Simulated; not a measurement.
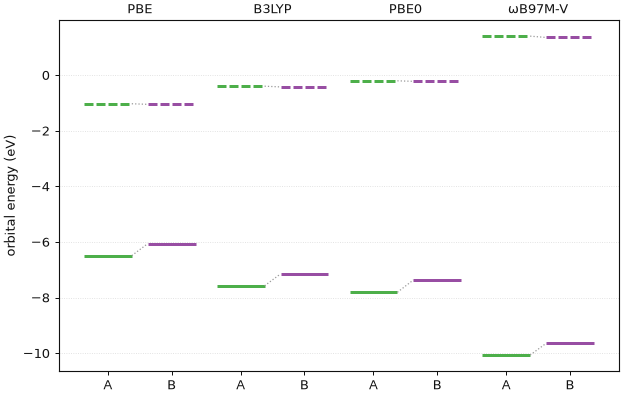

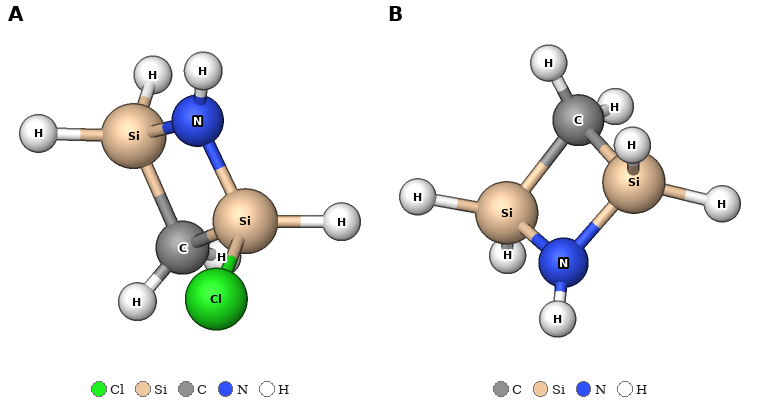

One change: A, CH₆ClNSi₂ (SMILES Cl[Si@H]1C[SiH2]N1), becomes B, CH₇NSi₂ (SMILES C1[SiH2]N[SiH2]1). Cl on Si is replaced by H. HOMO (solid) and LUMO (dashed) computed in def2-TZVPP at PBE0-D4/def2-TZVP geometries, both minima by their frequencies, gas phase. Empty levels above zero depend strongly on the basis.

Question: What does the change do to HOMO and LUMO?

Answer: PBE: the HOMO rises by 0.43 eV, the LUMO falls by 0.02 eV, and the separation goes from 5.46 to 5.01 eV. B3LYP: the HOMO rises by 0.43 eV, the LUMO falls by 0.03 eV, and the separation goes from 7.18 to 6.73 eV. PBE0: the HOMO rises by 0.44 eV, the LUMO falls by 0.02 eV, and the separation goes from 7.61 to 7.15 eV. ωB97M-V: the HOMO rises by 0.42 eV, the LUMO falls by 0.05 eV, and the separation goes from 11.47 to 11.00 eV.

Question: Do the functionals agree on the effect?

Answer: They agree on the direction for both levels; the HOMO shift lies between 0.42 and 0.44 eV and the LUMO shift between −0.05 and −0.02 eV, while the separations themselves differ by up to 6.0 eV between functionals.
